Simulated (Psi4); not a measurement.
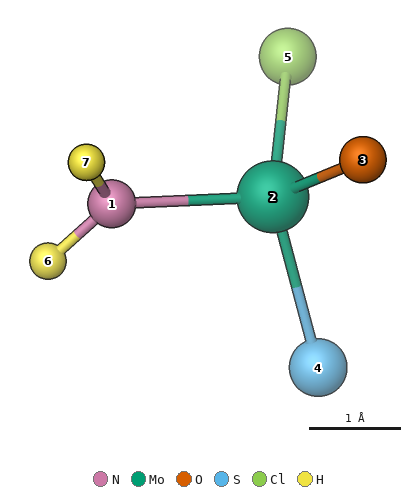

Figure 1. The structure (ball-and-stick view, seen at a tilt; atoms are numbered from 1 in the order of the input). Sticks mark near contacts.

# Single-point calculation of MoNH2SClO

MoNH2SClO, computed with TPSSh/def2-SVP, RKS, core potentials def2 (Psi4 1.11).

The geometry comes from this level: PBE0-D4/def2-TZVP.

## Output
```
Psi4 1.11 release

   => Loading Basis Set <=

    Name: DEF2-SVP
    Role: ORBITAL
    Keyword: BASIS

    !!!  WARNING: ECP capability is in beta. Please check occupations closely.  !!!

         ---------------------------------------------------------
                                   SCF
                              RKS Reference
                        1 Threads,   1525 MiB Core
         ---------------------------------------------------------

  ==> Geometry <==

    Molecular point group: c1
    Full point group: C1

    Geometry (in Angstrom), charge = 0, multiplicity = 1:

       Center              X                  Y                   Z               Mass
    ------------   -----------------  -----------------  -----------------  -----------------
         N           -1.193455356398     1.117274447101     1.229622911613    14.003074004430
         MO           0.015444643602     0.009374447101     0.258622911613    97.905404820000
         O            1.210644643602    -0.495825552899     1.304122911613    15.994914619570
         S           -1.060855356398    -1.634925552899    -0.501377088387    31.972071174400
         CL           0.940844643602     1.169074447101    -1.445477088387    34.968852682000
         H           -2.186355356398     1.173474447101     1.054722911613     1.007825032230
         H           -0.935955356398     1.563474447101     2.098922911613     1.007825032230

  Running in c1 symmetry.

  Rotational constants: A =      0.08465  B =      0.05884  C =      0.04862 [cm^-1]
  Rotational constants: A =   2537.87968  B =   1764.09315  C =   1457.66240 [MHz]
  Nuclear repulsion =  330.811154122050482

  Charge       = 0
  Multiplicity = 1
  Electrons    = 64
  Nalpha       = 32
  Nbeta        = 32

  ==> Algorithm <==

  SCF Algorithm Type is DF.
  DIIS enabled.
  MOM disabled.
  Fractional occupation disabled.
  Guess Type is SAD.
  Energy threshold   = 1.00e-06
  Density threshold  = 1.00e-06
  Integral threshold = 1.00e-12

  ==> Primary Basis <==

  Basis Set: DEF2-SVP
    Blend: DEF2-SVP
    Number of shells: 45
    Number of basis functions: 105
    Number of Cartesian functions: 114
    Spherical Harmonics?: true
    Max angular momentum: 3

  Core potential: DEF2-SVP
    Number of shells: 4
    Number of ECP primitives: 14
    Number of ECP core electrons: 28
    Max angular momentum: 3

  ==> DFT Potential <==

   => LibXC <=

    Version 7.1.2

   => Composite Functional: TPSSH <=

    TPSSh Hyb-GGA Exchange-Correlation Functional

    Deriv               =              1
    GGA                 =           TRUE
    Meta                =           TRUE

    Exchange Hybrid     =           TRUE
    MP2 Hybrid          =          FALSE

   => Exchange Functionals <=

    0.9000   Tao, Perdew, Staroverov & Scuseria

   => Exact (HF) Exchange <=

    0.1000               HF

   => Correlation Functionals <=

    1.0000   Tao, Perdew, Staroverov & Scuseria

   => LibXC Density Thresholds  <==

    XC_HYB_MGGA_XC_TPSSH:  1.00E-15

   => Molecular Quadrature <=

    Radial Scheme          =       TREUTLER
    Pruning Scheme         =           NONE
    Nuclear Scheme         =       TREUTLER

    Blocking Scheme        =         OCTREE
    BS radius alpha        =              1
    Pruning alpha          =              1
    Radial Points          =             75
    Spherical Points       =            302
    Total Points           =         151603
    Total Blocks           =           1203
    Max Points             =            256
    Max Functions          =            101
    Weights Tolerance      =       1.00E-15

   => Loading Basis Set <=

    Name: (DEF2-SVP AUX)
    Role: JKFIT
    Keyword: DF_BASIS_SCF

  ==> Integral Setup <==

  DFHelper Memory: AOs need 0.063 GiB; user supplied 0.280 GiB.
  SCF_SUBTYPE=INCORE selected. In-core MEM_DF algorithm will be used.
  Using in-core AOs.

  ==> MemDFJK: Density-Fitted J/K Matrices <==

    J tasked:                   Yes
    K tasked:                   Yes
    wK tasked:                   No
    Memory [MiB]:               286
    Algorithm:                 Core
    Schwarz Cutoff:           1E-12
    Mask sparsity (%):       2.8844
    Fitting Condition:        1E-10

   => Auxiliary Basis Set <=

  Basis Set: (DEF2-SVP AUX)
    Blend: DEF2-UNIVERSAL-JKFIT
    Number of shells: 187
    Number of basis functions: 701
    Number of Cartesian functions: 920
    Spherical Harmonics?: true
    Max angular momentum: 6

  Cached 100.0% of DFT collocation blocks in 0.838 [GiB].

  Minimum eigenvalue in the overlap matrix is 8.5465148224E-03.
  Reciprocal condition number of the overlap matrix is 1.7295421714E-03.
    Using symmetric orthogonalization.

  ==> Pre-Iterations <==

  SCF Guess: Superposition of Atomic Densities via on-the-fly atomic UHF (no occupation information).

   -------------------------
    Irrep   Nso     Nmo
   -------------------------
     A        105     105
   -------------------------
    Total     105     105
   -------------------------

  ==> Iterations <==

                           Total Energy        Delta E     RMS |[F,P]|

   @DF-RKS iter SAD: -1056.92448427128784   -1.05692e+03   0.00000e+00
   @DF-RKS iter   1: -1056.60382204500297    3.20662e-01   1.38948e-02 DIIS/ADIIS
   @DF-RKS iter   2: -1046.09582066716689    1.05080e+01   3.84096e-02 DIIS/ADIIS
   @DF-RKS iter   3: -1057.11734905162757   -1.10215e+01   9.20890e-03 DIIS/ADIIS
   @DF-RKS iter   4: -1056.90898330696200    2.08366e-01   1.11681e-02 DIIS/ADIIS
   @DF-RKS iter   5: -1057.58902299209626   -6.80040e-01   1.33525e-03 DIIS/ADIIS
   @DF-RKS iter   6: -1057.58962800882091   -6.05017e-04   1.21478e-03 DIIS/ADIIS
   @DF-RKS iter   7: -1057.59562455182390   -5.99654e-03   8.01867e-04 DIIS/ADIIS
   @DF-RKS iter   8: -1057.59914017973347   -3.51563e-03   1.55306e-04 DIIS/ADIIS
   @DF-RKS iter   9: -1057.59923560294442   -9.54232e-05   7.95653e-05 DIIS
   @DF-RKS iter  10: -1057.59926380057982   -2.81976e-05   2.90190e-05 DIIS
   @DF-RKS iter  11: -1057.59926791440557   -4.11383e-06   5.32851e-06 DIIS
   @DF-RKS iter  12: -1057.59926806424210   -1.49837e-07   5.70658e-07 DIIS
  Energy and wave function converged.

  ==> Post-Iterations <==

   Electrons on quadrature grid:
      Ntotal   =   64.0000174408 ; deviation = 1.744e-05

    Orbital Energies [Eh]
    ---------------------

    Doubly Occupied:

       1A   -101.360542     2A    -88.697994     3A    -19.107615
       4A    -14.307248     5A     -9.387334     6A     -7.868116
       7A     -7.138992     8A     -7.134728     9A     -7.134213
      10A     -5.821328    11A     -5.820799    12A     -5.817672
      13A     -2.634224    14A     -1.659170    15A     -1.639912
      16A     -1.637956    17A     -0.901465    18A     -0.852664
      19A     -0.793472    20A     -0.661942    21A     -0.526760
      22A     -0.452710    23A     -0.407296    24A     -0.402936
      25A     -0.390271    26A     -0.375221    27A     -0.356733
      28A     -0.327141    29A     -0.317196    30A     -0.304414
      31A     -0.277853    32A     -0.264299

    Virtual:

      33A     -0.124918    34A     -0.115179    35A     -0.076188
      36A     -0.058791    37A     -0.033426    38A     -0.006106
      39A      0.047182    40A      0.052820    41A      0.062951
      42A      0.122242    43A      0.130333    44A      0.188474
      45A      0.267922    46A      0.269711    47A      0.287706
      48A      0.308636    49A      0.324863    50A      0.327192
      51A      0.382254    52A      0.392037    53A      0.513030
      54A      0.565992    55A      0.586127    56A      0.624936
      57A      0.632179    58A      0.648249    59A      0.683643
      60A      0.688701    61A      0.696112    62A      0.734088
      63A      0.741326    64A      0.752363    65A      0.773748
      66A      0.781397    67A      0.811840    68A      0.820431
      69A      0.840605    70A      0.862634    71A      0.951581
      72A      0.965459    73A      0.983580    74A      1.023242
      75A      1.094588    76A      1.103121    77A      1.159153
      78A      1.175289    79A      1.216384    80A      1.284220
      81A      1.304042    82A      1.317170    83A      1.362092
      84A      1.374435    85A      1.420612    86A      1.491951
      87A      1.531575    88A      1.578183    89A      1.666998
      90A      1.702718    91A      1.748241    92A      1.874653
      93A      2.099476    94A      2.145288    95A      2.440358
      96A      2.537692    97A      2.610815    98A      2.616713
      99A      2.713067   100A      2.799697   101A      2.812126
     102A      3.039303   103A      3.097221   104A      3.311326
     105A     39.375826

    Final Occupation by Irrep:
              A
    DOCC [    32 ]
    NA   [    32 ]
    NB   [    32 ]

  @DF-RKS Final Energy: -1057.59926806424210

   => Energetics <=

    Nuclear Repulsion Energy =            330.8111541220504819
    One-Electron Energy =               -2139.2309977490103847
    Two-Electron Energy =                 821.2994963463554541
    DFT Exchange-Correlation Energy =     -70.4789207836376335
    Empirical Dispersion Energy =           0.0000000000000000
    VV10 Nonlocal Energy =                  0.0000000000000000
    Total Energy =                      -1057.5992680642420964

Computation Completed

Properties will be evaluated at   0.000000,   0.000000,   0.000000 [a0]

Properties computed using the SCF density matrix

 Multipole Moments:

 ------------------------------------------------------------------------------------
     Multipole            Electronic (a.u.)      Nuclear  (a.u.)        Total (a.u.)
 ------------------------------------------------------------------------------------

 L = 1.  Multiply by 2.5417464519 to convert [e a0] to [Debye]
 Dipole X            :          3.8738980           -4.8271973           -0.9532993
 Dipole Y            :          0.1239383            0.8276332            0.9515715
 Dipole Z            :         13.5631130          -12.8131626            0.7499503
 Magnitude           :                                                    1.5416528

 ------------------------------------------------------------------------------------

	total time  =         10 seconds =       0.17 minutes

  Variable Map:
  ----------------------------------------------------------------------------
  "CURRENT ENERGY"              =>   -1057.599268064242
  "CURRENT REFERENCE ENERGY"    =>   -1057.599268064242
  "DD SOLVATION ENERGY"         =>       0.000000000000
  "DFT FUNCTIONAL TOTAL ENERGY" =>   -1057.599268064242
  "DFT TOTAL ENERGY"            =>   -1057.599268064242
  "DFT VV10 ENERGY"             =>       0.000000000000
  "DFT XC ENERGY"               =>     -70.478920783638
  "GRID ELECTRONS ALPHA"        =>      32.000008720378
  "GRID ELECTRONS BETA"         =>      32.000008720378
  "GRID ELECTRONS TOTAL"        =>      64.000017440756
  "NUCLEAR REPULSION ENERGY"    =>     330.811154122050
  "ONE-ELECTRON ENERGY"         =>   -2139.230997749010
  "PCM POLARIZATION ENERGY"     =>       0.000000000000
  "PE ENERGY"                   =>       0.000000000000
  "SCF ITERATION ENERGY"        =>   -1057.599268064242
  "SCF ITERATIONS"              =>      12.000000000000
  "SCF TOTAL ENERGY"            =>   -1057.599268064242
  "TWO-ELECTRON ENERGY"         =>     821.299496346355
  "XC GRID RADIAL POINTS"       =>      75.000000000000
  "XC GRID SPHERICAL POINTS"    =>     302.000000000000
  "XC GRID TOTAL POINTS"        =>  151603.000000000000

  Array Variable Map:
  ----------------------------------------------------------------------------
  "CURRENT DIPOLE"              =>      -0.953299311532 ... 0.749950343263 1 by 3
  "SCF DIPOLE"                  =>      -0.953299311532 ... 0.749950343263 1 by 3
  "SCF TOTAL ENERGIES"          =>   -1056.924484271288 ... -1057.599268064242 1 by 13

    Psi4 run time: 0:00:09.89
```

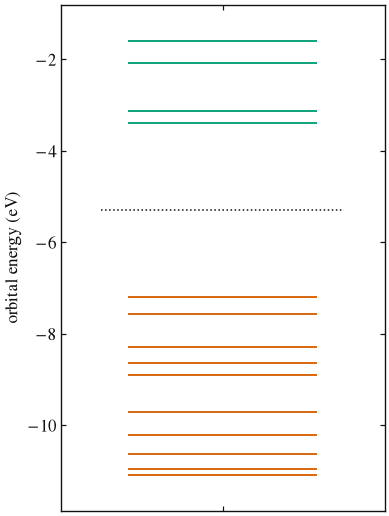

Figure 2. Orbital energies near the frontier; the dotted line parts filled from empty levels, and levels within 0.02 eV of each other stand side by side. Highest filled −7.19 eV, lowest empty −3.40 eV, 3.79 eV apart.

This output came from the following input.

## Input file (clh2monos.in)
```
memory 1.6 GB

molecule {
  N     -0.726200     0.693000     0.651800
  Mo     0.482700    -0.414900    -0.319200
  O      1.677900    -0.920100     0.726300
  S     -0.593600    -2.059200    -1.079200
  Cl     1.408100     0.744800    -2.023300
  H     -1.719100     0.749200     0.476900
  H     -0.468700     1.139200     1.521100
  symmetry c1
}

set basis def2-SVP
set reference rks
set scf_type df
set guess sad

energy_value = energy('tpssh')
print_variables()
```

Launch command:
```bash
psi4 clh2monos.in clh2monos.out -n 1
```

## Key numbers

```json
{"quantity": "outcome", "value": "converged"}
{"quantity": "total energy", "value": "−1057.599268 hartree"}
{"quantity": "basis functions", "value": "105"}
{"quantity": "HOMO", "value": "−7.19 eV"}
{"quantity": "LUMO", "value": "−3.40 eV"}
{"quantity": "dipole moment", "value": "3.92 D"}
{"quantity": "hardware", "value": "1 thread of Intel Xeon (Granite Rapids), 12 GiB of memory available, shared host"}
{"quantity": "wall time", "value": "11 s"}
{"quantity": "peak memory", "value": "1.1 GiB"}
```
